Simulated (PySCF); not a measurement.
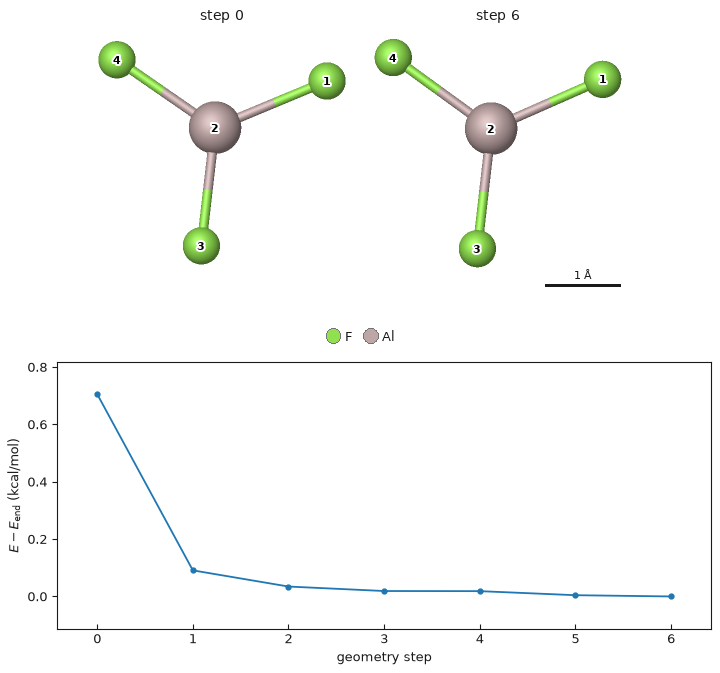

First and last geometry of a relaxation of AlF3, with the history of the run. A ball-and-stick model, seen from a free direction.

The start comes from GFN2-xTB. Its atoms were then displaced at random by about 0.01 Å.

Method: PySCF 2.14.0, density-fitted response routines, PBE0-D3(BJ)/def2-SVP geometry optimisation, gas phase. 

What do the curves and the structures tell?

It converged. The largest move after the best rigid fit is that of F3, 0.039 Å. Largest moves by element: F 0.039 Å, Al 0.013 Å. Among the contacts that change: Al2–F3 1.617 → 1.643 Å, F1–Al2 1.635 → 1.643 Å. Bond angles that change, for instance: F1–Al2–F4 122.5° → 120.0°. The energy falls by 0.71 kcal/mol in 6 geometry steps. Cost: 6 s on 1 thread of Arm Neoverse V1, on a shared host.

```
step  E − E(0), kcal/mol
   0                0.00
   1               -0.61
   2               -0.67
   3               -0.69
   4               -0.69
   5               -0.70
   6               -0.71
```
